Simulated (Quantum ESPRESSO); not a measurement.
# 2H-WSSe, 2 layers, AA' stacking: a series in the field along the normal, part 3 of 4

Wanted: a table for 2H-WSSe, 2 layers, AA' stacking against the field along the normal, and what can be fitted to it.

Quantum ESPRESSO 7.5; plane-wave DFT, PBE, GBRV ultrasoft pseudopotentials.

So far. Step 2 (Variable-cell relaxation of the reference):  The last row is no step: it is a fresh SCF in the final cell with a new plane-wave basis, +2 meV from the row before.

### Step 5. Bands along a path, 0 V/Å

Bands along a path place the edges.

m0.bands.in reads:

```
&control
  prefix = 'm0.bands'
  outdir = './out'
  pseudo_dir = './pseudo'
  calculation = 'bands'
  tefield = .true.
  dipfield = .true.
/
&system
  ibrav = 0
  nat = 6
  ntyp = 3
  ecutwfc = 40
  ecutrho = 200
  occupations = 'smearing'
  smearing = 'fd'
  degauss = 0.002
  edir = 3
  emaxpos = 0.97
  eopreg = 0.04
  eamp = 0.0
  nbnd = 32
/
&electrons
  conv_thr = 1e-07
  mixing_beta = 0.4
  electron_maxstep = 120
  mixing_mode = 'local-TF'
/
ATOMIC_SPECIES
  Se  78.9710  se_pbe_v1.uspp.F.UPF
  W   183.8400  w_pbe_v1.2.uspp.F.UPF
  S   32.0600  s_pbe_v1.4.uspp.F.UPF
CELL_PARAMETERS angstrom
  3.22046184700000 0.00000000000000 0.00000000000000
  -1.61023092400000 2.78900177200000 0.00000000000000
  0.00000000000000 0.00000000000000 27.40962561700000
ATOMIC_POSITIONS crystal
  Se  0.333333333300 0.666666666700 0.325977280300
  W   0.000000000000 0.000000000000 0.388718857000
  S   0.333333333300 0.666666666700 0.445000037500
  Se  0.000000000000 0.000000000000 0.555476934100
  W   0.333333333300 0.666666666700 0.618199931800
  S   0.000000000000 0.000000000000 0.674530280000
K_POINTS crystal_b
4
  0.0000000000 0.0000000000 0.0000000000 10
  0.5000000000 0.0000000000 0.0000000000 10
  0.3333333333 0.3333333333 0.0000000000 10
  0.0000000000 0.0000000000 0.0000000000 1
```

On the command line:

```console
$ cp -r out/m0.scf.save out/m0.bands.save
$ cp out/m0.scf.xml out/m0.bands.xml
$ OMP_NUM_THREADS=1 mpirun -n 4 pw.x -nk 4 -in m0.bands.in > m0.bands.out
```

What it wrote:

```text
[banner, memory and clock lines left out]
Program PWSCF v.7.5 starts

          URL

     Presently no symmetry can be used with electric field

     Atomic positions and unit cell read from directory:
     ./out/m0.bands.save/

     G-vector sticks info

     bravais-lattice index     =            0
     lattice parameter (alat)  =       6.0858  a.u.
     unit-cell volume          =    1661.3711 (a.u.)^3
     number of atoms/cell      =            6
     number of atomic types    =            3
     number of electrons       =        52.00
     number of Kohn-Sham states=           32
     kinetic-energy cutoff     =      40.0000  Ry
     charge density cutoff     =     200.0000  Ry
     Exchange-correlation=  SLA  PW   PBX  PBC
                           (   1   4   3   4   0   0   0)

     celldm(1)=   6.085791  celldm(2)=   0.000000  celldm(3)=   0.000000
     celldm(4)=   0.000000  celldm(5)=   0.000000  celldm(6)=   0.000000

     crystal axes: (cart. coord. in units of alat)
               a(1) = (   1.000000   0.000000   0.000000 )
               a(2) = (  -0.500000   0.866025   0.000000 )
               a(3) = (   0.000000   0.000000   8.511085 )

     reciprocal axes: (cart. coord. in units 2 pi/alat)
               b(1) = (  1.000000  0.577350 -0.000000 )
               b(2) = (  0.000000  1.154701  0.000000 )
               b(3) = (  0.000000 -0.000000  0.117494 )

     PseudoPot. # 1 for Se read from file:
     ./pseudo/se_pbe_v1.uspp.F.UPF
     Pseudo is Ultrasoft + core correction, Zval =  6.0
     Generated by new atomic code, or converted to UPF format
     Using radial grid of  877 points,  6 beta functions with:
                l(1) =   0
                l(2) =   0
                l(3) =   1
                l(4) =   1
                l(5) =   2
                l(6) =   2
     Q(r) pseudized with  8 coefficients,  rinner =    1.300   1.300   1.300
                                                       1.300   1.300

     PseudoPot. # 2 for W  read from file:
     ./pseudo/w_pbe_v1.2.uspp.F.UPF
     Pseudo is Ultrasoft + core correction, Zval = 14.0
     Generated by new atomic code, or converted to UPF format
     Using radial grid of  923 points,  8 beta functions with:
                l(1) =   0
                l(2) =   0
                l(3) =   0
                l(4) =   1
                l(5) =   1
                l(6) =   2
                l(7) =   2
                l(8) =   3
     Q(r) pseudized with  6 coefficients,  rinner =    1.350   1.350   1.350
                                                       1.350   1.350   1.350
                                                       1.350

     PseudoPot. # 3 for S  read from file:
     ./pseudo/s_pbe_v1.4.uspp.F.UPF
     Pseudo is Ultrasoft + core correction, Zval =  6.0
     Generated by new atomic code, or converted to UPF format
     Using radial grid of  907 points,  6 beta functions with:
                l(1) =   0
                l(2) =   0
                l(3) =   1
                l(4) =   1
                l(5) =   2
                l(6) =   2
     Q(r) pseudized with  8 coefficients,  rinner =    1.300   1.300   1.300
                                                       1.300   1.300

     atomic species   valence    mass     pseudopotential
     Se                6.00    78.97100     Se( 1.00)
     W                14.00   183.84000     W ( 1.00)
     S                 6.00    32.06000     S ( 1.00)

     No symmetry found

   Cartesian axes

     site n.     atom                  positions (alat units)
         1        Se     tau(   1) = (  -0.0000000   0.5773503   2.7744205  )
         2        W      tau(   2) = (   0.0000000   0.0000000   3.3084194  )
         3        S      tau(   3) = (  -0.0000000   0.5773503   3.7874333  )
         4        Se     tau(   4) = (   0.0000000   0.0000000   4.7277116  )
         5        W      tau(   5) = (  -0.0000000   0.5773503   5.2615524  )
         6        S      tau(   6) = (   0.0000000   0.0000000   5.7409848  )

     number of k points=    31  Fermi-Dirac smearing, width (Ry)=  0.0020
                       cart. coord. in units 2pi/alat
        k(    1) = (   0.0000000   0.0000000   0.0000000), wk =   0.0645161
        k(    2) = (   0.0500000   0.0288675   0.0000000), wk =   0.0645161
        k(    3) = (   0.1000000   0.0577350   0.0000000), wk =   0.0645161
        k(    4) = (   0.1500000   0.0866025   0.0000000), wk =   0.0645161
        k(    5) = (   0.2000000   0.1154701   0.0000000), wk =   0.0645161
        k(    6) = (   0.2500000   0.1443376   0.0000000), wk =   0.0645161
        k(    7) = (   0.3000000   0.1732051   0.0000000), wk =   0.0645161
        k(    8) = (   0.3500000   0.2020726   0.0000000), wk =   0.0645161
        k(    9) = (   0.4000000   0.2309401   0.0000000), wk =   0.0645161
        k(   10) = (   0.4500000   0.2598076   0.0000000), wk =   0.0645161
        k(   11) = (   0.5000000   0.2886751   0.0000000), wk =   0.0645161
        k(   12) = (   0.4833333   0.3175426   0.0000000), wk =   0.0645161
        k(   13) = (   0.4666667   0.3464102   0.0000000), wk =   0.0645161
        k(   14) = (   0.4500000   0.3752777   0.0000000), wk =   0.0645161
        k(   15) = (   0.4333333   0.4041452   0.0000000), wk =   0.0645161
        k(   16) = (   0.4166667   0.4330127   0.0000000), wk =   0.0645161
        k(   17) = (   0.4000000   0.4618802   0.0000000), wk =   0.0645161
        k(   18) = (   0.3833333   0.4907477   0.0000000), wk =   0.0645161
        k(   19) = (   0.3666667   0.5196152   0.0000000), wk =   0.0645161
        k(   20) = (   0.3500000   0.5484828   0.0000000), wk =   0.0645161
        k(   21) = (   0.3333333   0.5773503   0.0000000), wk =   0.0645161
        k(   22) = (   0.3000000   0.5196152   0.0000000), wk =   0.0645161
        k(   23) = (   0.2666667   0.4618802   0.0000000), wk =   0.0645161
        k(   24) = (   0.2333333   0.4041452   0.0000000), wk =   0.0645161
        k(   25) = (   0.2000000   0.3464102   0.0000000), wk =   0.0645161
        k(   26) = (   0.1666667   0.2886751   0.0000000), wk =   0.0645161
        k(   27) = (   0.1333333   0.2309401   0.0000000), wk =   0.0645161
        k(   28) = (   0.1000000   0.1732051   0.0000000), wk =   0.0645161
        k(   29) = (   0.0666667   0.1154701   0.0000000), wk =   0.0645161
        k(   30) = (   0.0333333   0.0577350   0.0000000), wk =   0.0645161
        k(   31) = (   0.0000000   0.0000000   0.0000000), wk =   0.0645161

     Dense  grid:    79499 G-vectors     FFT dimensions: (  27,  27, 240)

     Smooth grid:    56885 G-vectors     FFT dimensions: (  25,  25, 216)

     The potential is recalculated from file :
[...]
k = 0.4500 0.2598 0.0000 (  7118 PWs)   bands (ev):

   -72.1406 -71.4944 -36.5285 -36.3519 -36.3117 -35.8819 -35.7042 -35.6653
   -10.9534 -10.6582 -10.3063  -9.9708  -4.5388  -3.8746  -3.3220  -2.8073
    -2.3733  -1.7412  -1.3285  -0.6637  -0.3637   0.2815   0.8390   0.8555
     1.4987   1.5132   4.5531   4.7289   5.2017   5.3851   5.7326   6.3968

          k = 0.5000 0.2887 0.0000 (  7136 PWs)   bands (ev):

   -72.1402 -71.4940 -36.5356 -36.3507 -36.3134 -35.8890 -35.7030 -35.6670
   -10.8795 -10.6270 -10.2376  -9.9425  -4.6326  -3.9696  -3.3920  -2.8502
    -2.3954  -1.7414  -1.3580  -0.6934  -0.3754   0.2733   0.8789   0.8907
     1.5378   1.5574   4.5941   4.8600   5.2426   5.5401   5.6961   6.3664

          k = 0.4833 0.3175 0.0000 (  7122 PWs)   bands (ev):

   -72.1402 -71.4940 -36.5346 -36.3504 -36.3153 -35.8880 -35.7027 -35.6688
   -10.8730 -10.6231 -10.2313  -9.9387  -4.6158  -3.9532  -3.3957  -2.8489
    -2.3962  -1.7390  -1.3712  -0.7122  -0.3692   0.2778   0.6271   1.0804
     1.2882   1.7438   4.5810   4.8786   5.2287   5.5609   5.7184   6.3244

          k = 0.4667 0.3464 0.0000 (  7124 PWs)   bands (ev):

   -72.1401 -71.4939 -36.5317 -36.3501 -36.3212 -35.8851 -35.7024 -35.6747
   -10.8540 -10.6117 -10.2129  -9.9275  -4.5658  -3.9048  -3.4076  -2.8467
    -2.3977  -1.7337  -1.4052  -0.7595  -0.3568   0.2618   0.3363   0.9679
     1.2218   1.8843   4.5437   4.9256   5.1950   5.5987   5.7916   6.1322

          k = 0.4500 0.3753 0.0000 (  7080 PWs)   bands (ev):

   -72.1399 -71.4937 -36.5267 -36.3492 -36.3304 -35.8801 -35.7015 -35.6839
   -10.8235 -10.5936 -10.1835  -9.9096  -4.4837  -3.8259  -3.4296  -2.8481
    -2.3972  -1.7311  -1.4444  -0.8178  -0.3485  -0.0687   0.3113   0.6007
     1.3236   1.9851   4.4819   4.9824   5.1496   5.6091   5.8820   5.9585

          k = 0.4333 0.4041 0.0000 (  7108 PWs)   bands (ev):

   -72.1397 -71.4935 -36.5201 -36.3484 -36.3434 -35.8735 -35.7007 -35.6970
   -10.7836 -10.5701 -10.1451  -9.8865  -4.3716  -3.7200  -3.4629  -2.8595
    -2.3913  -1.7378  -1.4720  -0.8768  -0.4632  -0.3483   0.1994   0.3200
     1.4031   2.0633   4.3918   4.9975   5.1257   5.5052   5.8092   6.1139

          k = 0.4167 0.4330 0.0000 (  7126 PWs)   bands (ev):

   -72.1394 -71.4932 -36.5118 -36.3590 -36.3473 -35.8653 -35.7125 -35.6996
   -10.7371 -10.5430 -10.1004  -9.8598  -4.2327  -3.6023  -3.4962  -2.8855
    -2.3777  -1.7518  -1.4842  -0.9813  -0.8007  -0.3864  -0.1793   0.3064
     1.4759   2.1345   4.2722   4.9057   5.1638   5.3316   5.8331   6.1843

          k = 0.4000 0.4619 0.0000 (  7140 PWs)   bands (ev):

   -72.1391 -71.4930 -36.5022 -36.3761 -36.3463 -35.8556 -35.7296 -35.6986
   -10.6877 -10.5146 -10.0530  -9.8317  -4.0718  -3.5913  -3.4135  -2.9259
    -2.3602  -1.7630  -1.5118  -1.2860  -0.8899  -0.6311  -0.3430   0.2792
     1.5534   2.2103   4.1281   4.7653   5.0858   5.3137   5.8612   6.0618

          k = 0.3833 0.4907 0.0000 (  7144 PWs)   bands (ev):

   -72.1389 -71.4927 -36.4912 -36.3939 -36.3453 -35.8446 -35.7474 -35.6976
   -10.6398 -10.4876 -10.0072  -9.8048  -3.8966  -3.6466  -3.2576  -2.9731
    -2.3550  -1.7746  -1.7002  -1.4601  -0.9527  -0.8995  -0.3802   0.2374
     1.6404   2.2951   3.9717   4.6110   4.9469   5.3983   5.8070   6.0753

          k = 0.3667 0.5196 0.0000 (  7144 PWs)   bands (ev):

   -72.1387 -71.4925 -36.4794 -36.4112 -36.3445 -35.8329 -35.7648 -35.6968
   -10.5984 -10.4647  -9.9680  -9.7819  -3.7319  -3.6892  -3.1165  -3.0021
    -2.4069  -1.9420  -1.7695  -1.5706  -1.1302  -0.9152  -0.4040   0.1877
     1.7313   2.3835   3.8228   4.4670   4.8400   5.4895   5.7324   6.1478

          k = 0.3500 0.5485 0.0000 (  7140 PWs)   bands (ev):

   -72.1385 -71.4924 -36.4682 -36.4264 -36.3437 -35.8216 -35.7799 -35.6960
   -10.5694 -10.4490  -9.9406  -9.7660  -3.7448  -3.5685  -3.0904  -2.9330
    -2.5370  -2.0135  -1.8610  -1.6443  -1.1810  -0.9258  -0.4158   0.1440
     1.8070   2.4572   3.7101   4.3594   4.7766   5.5695   5.6798   6.2096

          k = 0.3333 0.5774 0.0000 (  7134 PWs)   bands (ev):

   -72.1385 -71.4923 -36.4623 -36.4338 -36.3434 -35.8157 -35.7873 -35.6957
   -10.5585 -10.4431  -9.9303  -9.7601  -3.7591  -3.5079  -3.1000  -2.8821
    -2.6125  -1.9987  -1.9479  -1.6504  -1.1868  -0.9316  -0.4187   0.1252
     1.8384   2.4879   3.6667   4.3181   4.7565   5.6219   5.6436   6.2335

          k = 0.3000 0.5196 0.0000 (  7140 PWs)   bands (ev):

   -72.1387 -71.4926 -36.4755 -36.4139 -36.3446 -35.8289 -35.7674 -35.6969
   -10.6120 -10.4701  -9.9804  -9.7872  -3.6934  -3.6559  -3.0706  -2.9820
    -2.3835  -1.9882  -1.7685  -1.6273  -1.1701  -0.9176  -0.3901   0.2115
     1.7092   2.3590   3.8263   4.4645   4.8216   5.4312   5.7345   6.1294

          k = 0.2667 0.4619 0.0000 (  7130 PWs)   bands (ev):

   -72.1396 -71.4934 -36.4836 -36.3839 -36.3480 -35.8370 -35.7374 -35.7003
   -10.7877 -10.5545 -10.1456  -9.8690  -3.7921  -3.4588  -3.1523  -2.7923
    -2.2381  -1.8644  -1.6544  -1.4543  -0.9675  -0.9352  -0.2278   0.4201
     1.4507   2.0961   4.0428   4.6320   4.9622   5.1768   5.8004   5.8641

          k = 0.2333 0.4041 0.0000 (  7120 PWs)   bands (ev):

   -72.1410 -71.4949 -36.4758 -36.3540 -36.3537 -35.8293 -35.7076 -35.7060
   -11.0797 -10.6956 -10.4184  -9.9965  -3.7326  -3.1096  -3.0434  -2.4670
    -2.3166  -1.9603  -1.4952  -1.1434  -0.9796  -0.4889   0.0260   0.6607
     1.2493   1.8881   3.9132   4.5625   4.8986   5.1911   5.5567   5.8167

          k = 0.2000 0.3464 0.0000 (  7092 PWs)   bands (ev):

   -72.1430 -71.4969 -36.4516 -36.3617 -36.3261 -35.8050 -35.7140 -35.6796
   -11.4494 -10.9084 -10.7315 -10.1545  -3.5201  -2.8896  -2.6124  -2.5525
    -2.0596  -1.8757  -1.5670  -0.9464  -0.6224   0.0097   0.2623   0.8805
     1.1529   1.7931   3.6645   4.3688   4.6880   5.0910   5.3961   5.6911

          k = 0.1667 0.2887 0.0000 (  7090 PWs)   bands (ev):

   -72.1455 -71.4993 -36.4141 -36.3712 -36.3016 -35.7675 -35.7235 -35.6552
   -11.8467 -11.2386 -10.9708 -10.3253  -3.4160  -2.7954  -2.6086  -2.1733
    -1.8953  -1.5232  -1.2551  -0.7790  -0.2115   0.3711   0.4699   1.0587
     1.1323   1.7842   3.5972   4.2854   4.4707   4.9157   5.2713   5.5007

          k = 0.1333 0.2309 0.0000 (  7064 PWs)   bands (ev):

   -72.1480 -71.5018 -36.3813 -36.3683 -36.2809 -35.7336 -35.7219 -35.6345
   -12.2270 -11.6002 -11.1580 -10.4910  -3.7031  -2.8525  -2.4148  -1.7779
    -1.5043  -1.0946  -0.7572  -0.4007  -0.0653   0.5168   0.6086   1.1425
     1.3253   1.8896   3.7415   4.3527   4.4129   4.8719   5.1668   5.3224

          k = 0.1000 0.1732 0.0000 (  7062 PWs)   bands (ev):

   -72.1504 -71.5043 -36.3906 -36.3217 -36.2649 -35.7428 -35.6752 -35.6185
   -12.5555 -11.9209 -11.3145 -10.6362  -4.0587  -3.1877  -1.9118  -1.3145
    -1.1382  -0.6692  -0.3782  -0.0171   0.0071   0.5897   0.6637   1.1983
     1.6260   2.1075   4.0185   4.4869   4.5592   4.9520   5.2082   5.2412

          k = 0.0667 0.1155 0.0000 (  7062 PWs)   bands (ev):

   -72.1524 -71.5063 -36.3984 -36.2813 -36.2534 -35.7507 -35.6349 -35.6070
   -12.8072 -12.1686 -11.4342 -10.7487  -4.3543  -3.4745  -1.4245  -0.9629
    -0.6911  -0.6594  -0.0390   0.0482   0.2928   0.6493   0.9312   1.2165
     1.8392   2.3405   4.4077   4.6451   4.7616   5.1543   5.2376   5.2632

          k = 0.0333 0.0577 0.0000 (  7059 PWs)   bands (ev):

   -72.1537 -71.5076 -36.4036 -36.2538 -36.2465 -35.7559 -35.6074 -35.6001
   -12.9650 -12.3244 -11.5093 -10.8198  -4.5457  -3.6626  -1.0283  -0.7781
    -0.7501  -0.3029  -0.1076   0.3110   0.5529   0.6493   1.1984   1.2492
     1.8937   2.5088   4.7459   4.8251   4.8708   5.0484   5.3929   5.4977

          k = 0.0000 0.0000 0.0000 (  7089 PWs)   bands (ev):

   -72.1542 -71.5080 -36.4057 -36.2443 -36.2443 -35.7579 -35.5979 -35.5979
   -13.0187 -12.3775 -11.5349 -10.8440  -4.6117  -3.7278  -0.8111  -0.8111
    -0.7578  -0.1484  -0.1484   0.4275   0.6378   0.6378   1.2857   1.2857
     1.8837   2.5659   4.7984   4.7984   5.0633   5.0633   5.4698   5.4698

     XML data file, pseudopotentials, collected wavefunctions

                                        0.00s GPU  (     747 calls)
[key lines of the parts left out:]
Dipole field         -0.0010 Ry au,
```

It took 49 s on 4 MPI ranks of Arm Neoverse V2, shared host; peak memory 0.44 GiB; 3.2 min of CPU time.

Band numbers count within the set of bands kept for display. The electronic bands at the labelled points (eV, zero at the highest filled level of the SCF mesh; v1 is the highest filled band, c1 the lowest empty one):

| point | v4 | v3 | v2 | v1 | c1 | c2 | c3 | c4 |
| --- | --- | --- | --- | --- | --- | --- | --- | --- |
| Γ | -1.28 | -1.28 | -0.68 | 0.00 | 2.23 | 2.23 | 2.50 | 2.50 |
| M | -1.69 | -1.68 | -1.03 | -1.01 | 2.03 | 2.29 | 2.68 | 2.97 |
| K | -2.98 | -2.44 | -0.73 | -0.08 | 1.10 | 1.75 | 2.19 | 3.06 |
| Γ | -1.28 | -1.28 | -0.68 | 0.00 | 2.23 | 2.23 | 2.50 | 2.50 |

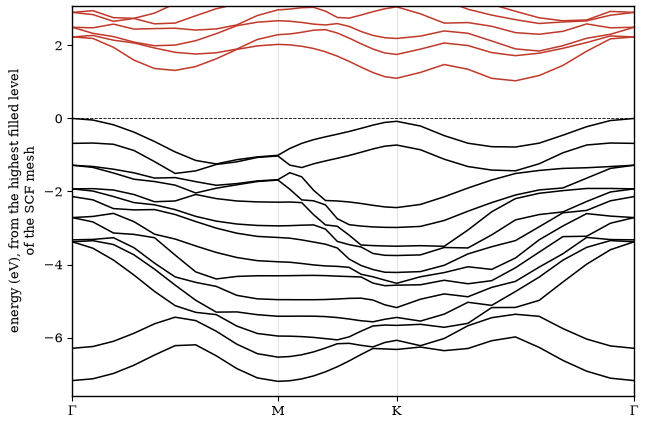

Electronic bands along the path; lines of filled and empty bands in two colours.

Along this path the valence top lies at Γ and the conduction bottom between K and Γ.

### Step 6. Self-consistent run, 0.05 V/Å

m1.scf.in reads:

```
&control
  prefix = 'm1.scf'
  outdir = './out'
  pseudo_dir = './pseudo'
  calculation = 'scf'
  tprnfor = .true.
  tefield = .true.
  dipfield = .true.
/
&system
  ibrav = 0
  nat = 6
  ntyp = 3
  ecutwfc = 40
  ecutrho = 200
  occupations = 'smearing'
  smearing = 'fd'
  degauss = 0.002
  edir = 3
  emaxpos = 0.97
  eopreg = 0.04
  eamp = 0.00097235
  nbnd = 32
/
&electrons
  conv_thr = 1e-09
  mixing_beta = 0.4
  electron_maxstep = 120
  mixing_mode = 'plain'
  startingpot = 'file'
/
ATOMIC_SPECIES
  Se  78.9710  se_pbe_v1.uspp.F.UPF
  W   183.8400  w_pbe_v1.2.uspp.F.UPF
  S   32.0600  s_pbe_v1.4.uspp.F.UPF
CELL_PARAMETERS angstrom
  3.22046184700000 0.00000000000000 0.00000000000000
  -1.61023092400000 2.78900177200000 0.00000000000000
  0.00000000000000 0.00000000000000 27.40962561700000
ATOMIC_POSITIONS crystal
  Se  0.333333333300 0.666666666700 0.325977280300
  W   0.000000000000 0.000000000000 0.388718857000
  S   0.333333333300 0.666666666700 0.445000037500
  Se  0.000000000000 0.000000000000 0.555476934100
  W   0.333333333300 0.666666666700 0.618199931800
  S   0.000000000000 0.000000000000 0.674530280000
K_POINTS automatic
  12 12 1 0 0 0
```

On the command line:

```console
$ cp -r out/m0.scf.save out/m1.scf.save
$ OMP_NUM_THREADS=1 mpirun -n 4 pw.x -nk 4 -in m1.scf.in > m1.scf.out
```

What it wrote:

```text
[banner, memory and clock lines left out]
Program PWSCF v.7.5 starts
[...]
number of electrons       =        52.00
     number of Kohn-Sham states=           32
     kinetic-energy cutoff     =      40.0000  Ry
     charge density cutoff     =     200.0000  Ry
[...]
number of k points=    74  Fermi-Dirac smearing, width (Ry)=  0.0020
[...]
Dense  grid:    79499 G-vectors     FFT dimensions: (  27,  27, 240)
[...]
The initial density is read from file :
[...]
negative rho (up, down):  1.316E-01 0.000E+00
[...]
Starting wfcs are   42 randomized atomic wfcs
[...]
negative rho (up, down):  1.317E-01 0.000E+00
[...]
estimated scf accuracy    <       0.00517448 Ry
[...]
negative rho (up, down):  1.317E-01 0.000E+00
[...]
estimated scf accuracy    <       0.06808083 Ry
[...]
negative rho (up, down):  1.317E-01 0.000E+00
[...]
estimated scf accuracy    <       0.00007650 Ry
[...]
negative rho (up, down):  1.317E-01 0.000E+00
[...]
estimated scf accuracy    <       0.00002671 Ry
[...]
negative rho (up, down):  1.317E-01 0.000E+00
[...]
estimated scf accuracy    <       0.00001408 Ry
[...]
negative rho (up, down):  1.316E-01 0.000E+00
[...]
estimated scf accuracy    <       0.00000640 Ry
[...]
negative rho (up, down):  1.316E-01 0.000E+00
[...]
estimated scf accuracy    <       0.00000012 Ry
[...]
negative rho (up, down):  1.316E-01 0.000E+00
[...]
estimated scf accuracy    <       0.00000038 Ry
[...]
negative rho (up, down):  1.316E-01 0.000E+00
[...]
estimated scf accuracy    <       0.00000013 Ry
[...]
negative rho (up, down):  1.316E-01 0.000E+00
[...]
estimated scf accuracy    <       0.00000002 Ry
[...]
negative rho (up, down):  1.316E-01 0.000E+00
[...]
estimated scf accuracy    <          6.4E-09 Ry
[...]
negative rho (up, down):  1.316E-01 0.000E+00
[...]
Computed dipole along edir(3) :
        Dipole               -0.0791 Ry au,         -0.2009 Debye
        Dipole field         -0.0006 Ry au,
        E field amplitude [Ha a.u.]:  9.7235E-04
        Potential amp.        0.1562 Ry
        Total length         49.7248 bohr
[...]
the Fermi energy is     3.0632 ev
!    total energy              =    -453.96950854 Ry
     estimated scf accuracy    <          3.0E-10 Ry
     smearing contrib. (-TS)   =      -0.00000000 Ry
     internal energy E=F+TS    =    -453.96950854 Ry
[...]
one-electron contribution =   -3155.73019919 Ry
     hartree contribution      =    1582.69619397 Ry
     xc contribution           =    -158.97212781 Ry
     ewald contribution        =    1278.03642347 Ry
     electric field correction =       0.00020102 Ry
     convergence has been achieved in  12 iterations
     negative rho (up, down):  1.316E-01 0.000E+00
[...]
Total force =     0.007585     Total SCF correction =     0.000122
[...]
```

The job ended after 2 min (4 MPI ranks; peak memory 0.91 GiB).

Read from the output:

- free energy: -6176.5698 eV
- Fermi energy: 3.063 eV
- dipole along the normal: -0.04183 e·Å
- valence top, on the run's zero: 2.587 eV
- conduction bottom, on the run's zero: 3.583 eV
- gap by band count: 0.9956 eV

[end of part 3 of 4]

[Logs are printed without paths, hosts, clocks, repeated set-up lines and the standing remarks that a program may print on its own settings, such as how far it seeks lower states.]

[Hosts, paths, dates, database ids (printed as entryN), source tags and the programs' standing remarks are cut or masked in the printed files.]

[Maps of the electrostatic potential energy from the unnamed code leave out the sawtooth potential of an applied field or a dipole correction, so their vacuum need not be flat; planar profiles and work functions include it.]
